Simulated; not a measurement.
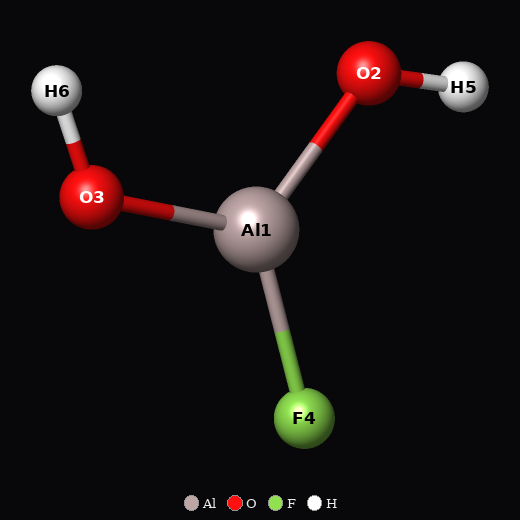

Sticks follow a distance rule. Harmonic vibrations computed with RKS PBE0-D4/def2-TZVP at a stationary point of the same level.

**Minimum or transition state?**

A minimum: no imaginary frequency, and the lowest mode lies at 223 cm⁻¹.

**How many vibrational modes are there, and where do they lie?**

12 modes: 223, 241, 290, 337, 359, 634, 644, 710, 937, 966, 3966, 3968 cm⁻¹.

The PBE0-D4/def2-TZVP vibrational analysis behind this (6 atoms in its input) took 34 s of wall time on 4 threads of Arm Neoverse V1. The host was shared, and the program was a development build.
